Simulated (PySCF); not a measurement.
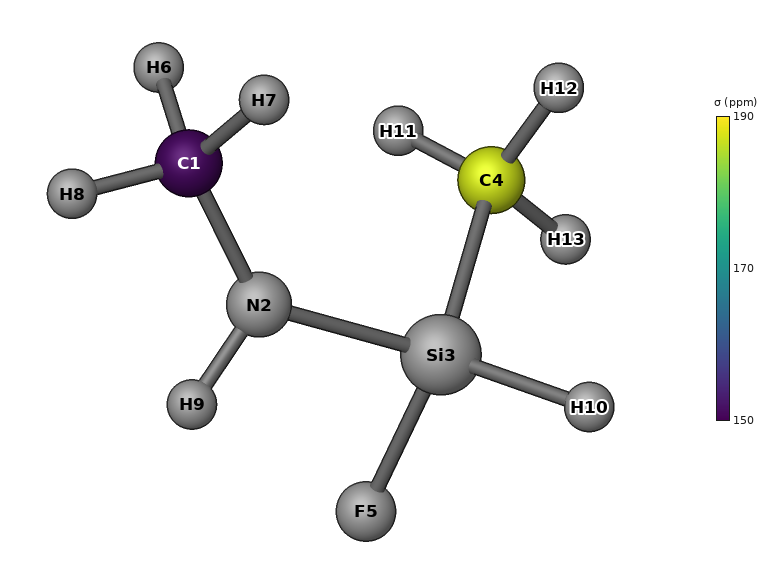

Atoms are coloured by their isotropic NMR shieldings (C only, the others grey). Geometry: a frame of a GFN2-xTB molecular-dynamics simulation, not a minimum. Method: GIAO PBE0/pcSseg-1 NMR shielding, non-relativistic, gas phase (PySCF 2.14.0).

List the isotropic NMR shieldings of the C atoms.

```tsv
atom	σ (ppm)
C1	151.2
C4	186.9
```

Time and hardware: the PBE0/pcSseg-1 NMR shielding run behind this (13 atoms in its input) took 25 s (wall time) on one thread (processor not recorded).
